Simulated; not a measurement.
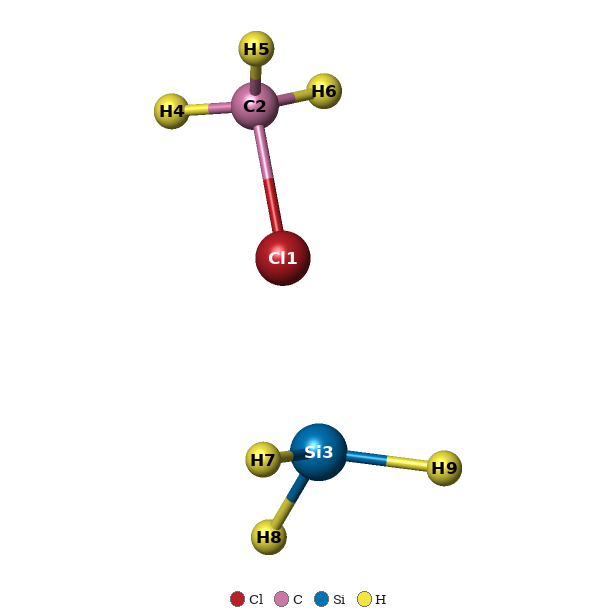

State: neutral, doublet. Sticks follow a distance rule. Harmonic vibrations computed with UKS PBE0-D4/def2-TZVP at a stationary point of the same level.

Is this a minimum or a saddle point?

Answer. A first-order saddle point: one imaginary frequency, 366i cm⁻¹.

List the wavenumbers.

Answer. 21 modes: 366i, 14, 62, 63, 324, 325, 334, 781, 839, 839, 932, 932, 1199, 1444, 1444, 2201, 2238, 2238, 3098, 3236, 3237 cm⁻¹.

The PBE0-D4/def2-TZVP vibrational analysis behind this (9 atoms in its input) took 69 s on 4 threads of Arm Neoverse V1. The host was shared with other jobs. The program was a development build.
